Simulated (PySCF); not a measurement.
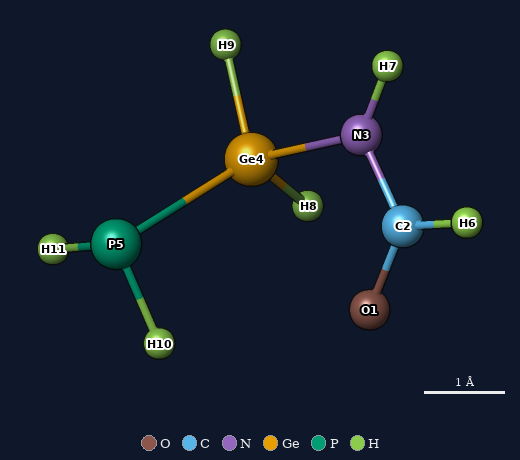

Figure 1. The structure as given in the input (ball-and-stick view, seen at a tilt; atoms are numbered from 1 in the order of the input). Sticks mark near contacts.

Excited-state calculation of CH6GeNOP

The run: excited-state calculation of CH6GeNOP, SMILES O=C[NH][GeH2][PH2]. Method and program: TDDFT BHandHLYP/pcseg-1, vertical, gas phase, core orbitals frozen in the response (PySCF 2.14.0).

The geometry comes from this level: GFN2-xTB. It belongs to a series of runs on one base structure; here: BHandHLYP/pcseg-1; 3 states.

The input:
```
{"job": {"kind": "uv", "xc": "BHandHLYP", "basis": "pcseg-1", "nstates": 3, "ntriplets": 2, "tda": false}, "charge": 0, "multiplicity": 1}
O      1.069369    -1.015078    -1.065162
C      1.725496    -0.364230    -0.275328
N      1.158679     0.620813     0.413789
Ge    -0.671142     0.753865    -0.010400
P     -1.703242    -1.160647     0.725790
H      2.795780    -0.557408    -0.097816
H      1.698758     1.141000     1.085763
H     -0.668939     1.194778    -1.453798
H     -1.016603     1.982024     0.820356
H     -1.429076    -1.849044    -0.443769
H     -2.953655    -0.743400     0.274613
```

The first line tells a small driver script what to run in PySCF; the rest is the geometry in Å.

Launched with:
```bash
OMP_NUM_THREADS=1 python <driver script> task.json out
```

The program's output:
```
coarse grid: 44144 points
cycle   1  E = -2589.5271994446  dE =  4.394e-02  |g| = 7.348e-01  |ddm| = 3.341e+00
cycle   2  E = -2589.3936510348  dE =  1.335e-01  |g| = 1.138e+00  |ddm| = 1.525e+00
cycle   3  E = -2589.6425201464  dE = -2.489e-01  |g| = 1.037e-01  |ddm| = 9.713e-01
cycle   4  E = -2589.6444101923  dE = -1.890e-03  |g| = 5.585e-02  |ddm| = 1.241e-01
cycle   5  E = -2589.6450756836  dE = -6.655e-04  |g| = 7.348e-03  |ddm| = 4.650e-02
cycle   6  E = -2589.6450938456  dE = -1.816e-05  |g| = 2.581e-03  |ddm| = 1.390e-02
cycle   7  E = -2589.6450965834  dE = -2.738e-06  |g| = 7.608e-04  |ddm| = 5.170e-03
final grid: 90608 points
cycle   8  E = -2589.6450547588  dE = -1.737e-07  |g| = 6.820e-04  |ddm| = 2.079e-03
cycle   9  E = -2589.6450546851  dE =  7.363e-08  |g| = 1.038e-03  |ddm| = 1.392e-03
cycle  10  E = -2589.6450548915  dE = -2.064e-07  |g| = 7.879e-05  |ddm| = 7.592e-04
cycle  11  E = -2589.6450548945  dE = -3.013e-09  |g| = 5.036e-05  |ddm| = 1.765e-04
cycle  12  E = -2589.6450548956  dE = -1.099e-09  |g| = 3.660e-06  |ddm| = 1.248e-04
cycle  13  E = -2589.6450548956  dE = -4.547e-13  |g| = 1.021e-06  |ddm| = 5.880e-06
```

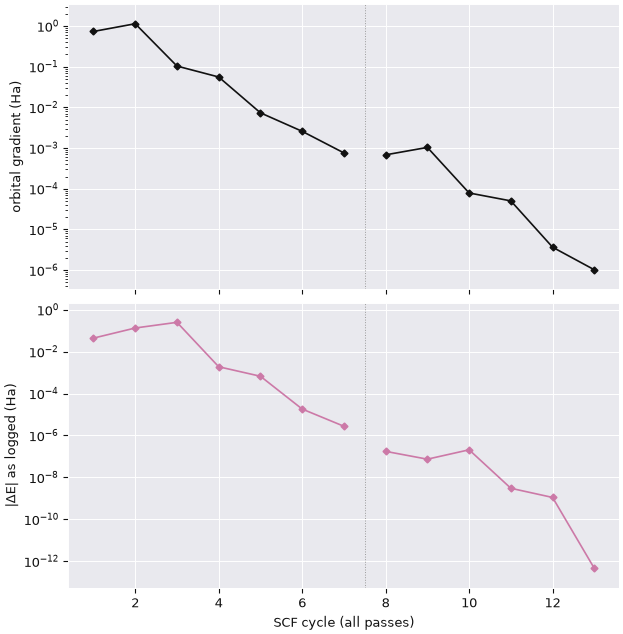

Figure 2. Convergence of the self-consistent field: orbital gradient and size of the energy change against the SCF cycle. The dotted line marks the change from a coarse to the final integration grid. The first 7 cycles use a coarse grid, the final grid takes over at cycle 8, and the field converges after 13 cycles in all.

```
converged SCF energy = -2589.6450548956

Static polarisability (au): isotropic 69.717, principal 58.795 70.077 80.279

Singlet excitations
state   eV       nm        f      main configurations
  1   6.1424    201.8   0.00038   H-2->L+2 0.52, H-1->L+2 0.11, H-2->L+4 0.10
  2   6.9275    179.0   0.26395   H->L 0.72, H->L+1 0.14
  3   7.1323    173.8   0.11573   H->L+1 0.71, H->L 0.11

Triplet excitations (Tamm-Dancoff, eV): 5.4363 5.5478
```

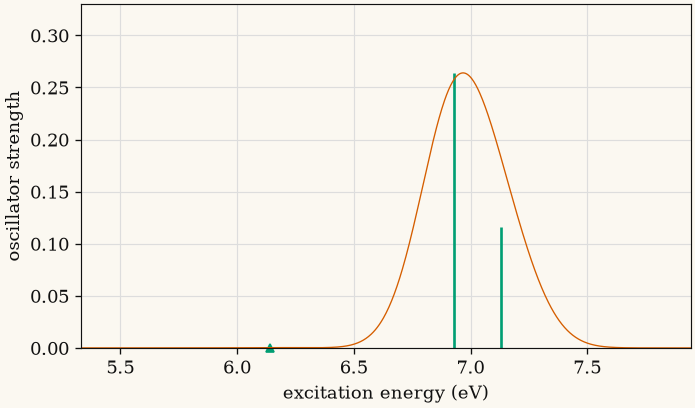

Figure 3. Computed excitations as sticks (degenerate states added up, dark ones marked on the axis), with a Gaussian envelope of 0.35 eV full width at half maximum, scaled to the tallest. Of the 3 states the lowest lies at 6.14 eV (f = 0.000); the strongest line is at 6.93 eV, or 179 nm (f = 0.264).

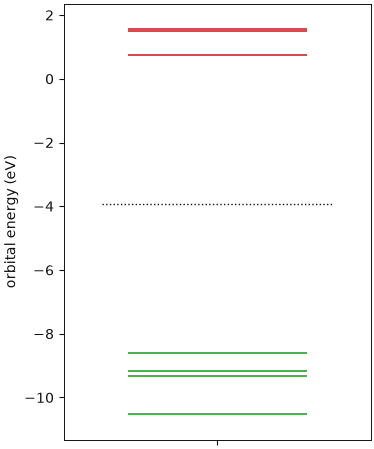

Figure 4. Orbital energies near the frontier; the dotted line parts filled from empty levels, and levels within 0.02 eV of each other stand side by side. Highest filled −8.61 eV, lowest empty 0.76 eV, 9.37 eV apart.

Results in brief:

| quantity | value |
| --- | --- |
| outcome | converged |
| total energy | −2589.645055 hartree |
| HOMO | −8.61 eV |
| LUMO | 0.76 eV |
| dipole moment | 2.54 D |
| mean polarisability | 69.72 a.u. |
| lowest singlet excitation | 6.14 eV |
| hardware | 1 CPU thread, shared host |
| wall time | 11 s |
| peak memory | 0.56 GiB |

Settings chosen away from the usual ones: BHandHLYP/pcseg-1; 3 states. Spin–orbit coupling is left out, which matters for the heavy atoms.

Hardware used: one thread of Arm Neoverse V1. The machine was shared with other jobs.
